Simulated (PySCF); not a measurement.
# C2H2Cl3F3Si: what the fields show

| atom | x (Å) | y (Å) | z (Å) |
| --- | --- | --- | --- |
| F | -2.6405 | 0.3796 | -0.6419 |
| C | -1.5616 | -0.3223 | -0.2395 |
| F | -1.4558 | -1.3578 | -1.0862 |
| F | -1.8758 | -0.8334 | 0.9607 |
| Si | 0.0094 | 0.8388 | -0.2120 |
| C | 1.5217 | -0.2173 | 0.3626 |
| Cl | 1.2519 | -0.8609 | 1.9963 |
| Cl | 1.8155 | -1.5587 | -0.7643 |
| Cl | 2.9542 | 0.8314 | 0.3894 |
| H | 0.2372 | 1.2491 | -1.5915 |
| H | -0.2507 | 1.8541 | 0.8005 |

Geometry: GFN2-xTB.

The calculation used PySCF 2.14.0, PBE0/pcSseg-1, SCF density, gas phase, non-relativistic.

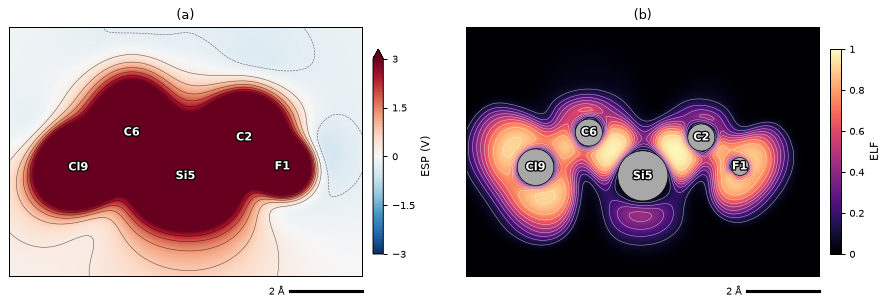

Figure 1. (a) molecular electrostatic potential; (b) electron localisation function on the plane of atoms C2, Si5 and C6. Grey discs cover the atomic cores in the ELF map.

**Interpret the plot.**

The section cuts through F, C, Si and Cl sites.
C–F (1.35 Å): the ELF peaks at about 0.85 between the atoms: a polar covalent bond.
C–Cl (1.78 Å): the ELF peaks at about 0.90 between the atoms, as expected for a covalent bond.
C–Si (1.93 Å): the ELF peaks at about 1 between the atoms; a shared electron pair.
The ELF also peaks beside Cl9 and F1, away from the bonds: lone-pair regions.
In this plane, outside the dense part of the molecule, the potential is most negative (−0.5 V) near F1.

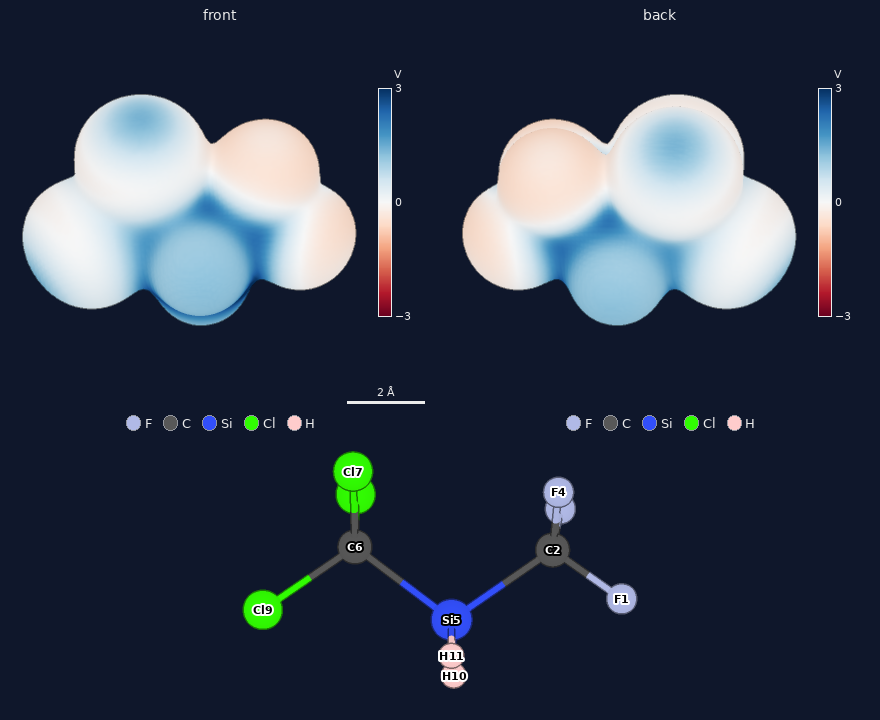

Figure 2. The molecular electrostatic potential painted on the density surface at 0.004 e/bohr³, seen from the front and from behind; the colour scale runs from red (negative) to blue (positive). The bare structure is drawn below in the same view.

**Describe the electrostatic potential map.**

The most negative region (about −0.6 V) lies over F3 and F4, the most positive (about +2.8 V) over Si5. Cl7 shows a σ-hole: about +1.4 V at the tip opposite its bond, against about −0.1 V on its flanks. Cl8 shows a σ-hole: about +1.3 V at the tip opposite its bond, against about −0.1 V on its flanks. Cl9 shows a σ-hole: about +1.4 V at the tip opposite its bond, against about +0.1 V on its flanks.

The PBE0/pcSseg-1 NMR shielding run behind this (11 atoms in its input) needed 61 s of wall time on one thread of Intel Xeon Platinum 8375C, with a peak memory of 0.79 GiB. The host was shared with other jobs.
